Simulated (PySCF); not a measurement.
Input file:

```
{"job": {"kind": "uv", "xc": "CAM-B3LYP", "basis": "def2-SVPD", "dynamic": true, "nstates": 6, "ntriplets": 0}, "charge": 0, "multiplicity": 1}
C      2.843469    -0.294411     0.051091
N      1.915992    -0.231694    -0.800599
Si     0.570501     0.899049    -0.763744
C     -1.024181    -0.047970    -0.656710
C     -1.544287    -0.496843     0.687543
C     -2.238757     0.605552    -0.038426
H      3.644112    -1.053599    -0.040261
H      2.937396     0.378315     0.932963
H      0.640829     1.822537     0.424778
H      0.649017     1.700162    -2.020956
H     -1.224782    -0.727308    -1.492656
H     -2.032460    -1.473690     0.739944
H     -0.965930    -0.242861     1.581943
H     -3.211043     0.397675    -0.493146
H     -2.142315     1.623385     0.353330
```

Run with:

```sh
OMP_NUM_THREADS=1 python probes_run.py task.json out
```

Geometry: PBE0-D3(BJ)/def2-SVP.

All numbers below come from PySCF, CAM-B3LYP/def2-SVPD, SCF density, gas phase.

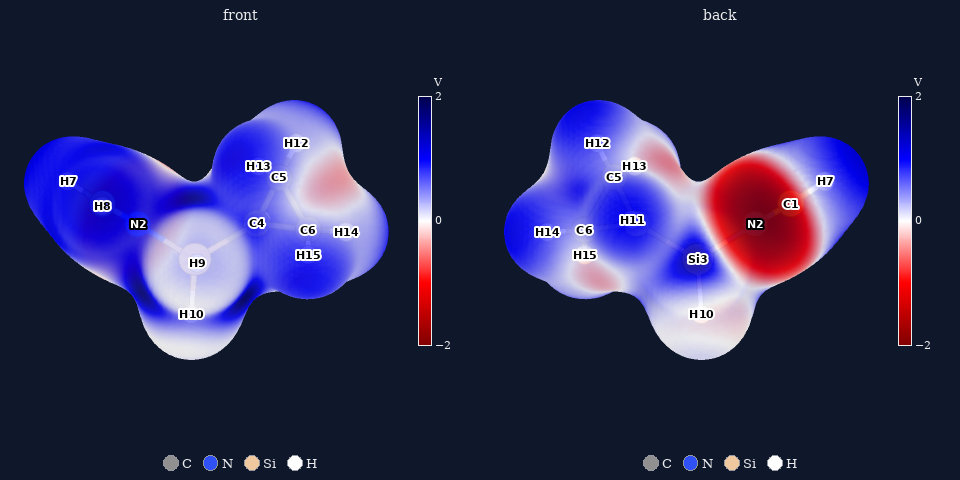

C4H9NSi. The electrostatic potential painted on the density surface at 0.004 e/bohr³, seen from the front and from behind; the colour scale runs from red (negative) to blue (positive).

### Which sites attract a positive test charge, and which a negative one?

A positive charge is drawn to the negative regions and a negative charge to the positive ones. The most negative region (about −1.9 V, or −44 kcal/mol for a unit charge) lies over N2, the most positive (about +1.6 V, or +37 kcal/mol for a unit charge) over Si3. N2 is a likely acceptor of a hydrogen bond.

### What dipole moment does the calculation give?

Its dipole moment is 1.25 D.

Cost: the TDDFT CAM-B3LYP/def2-SVPD run behind this (15 atoms in its input) took 92 s of wall time on one thread (processor not recorded).
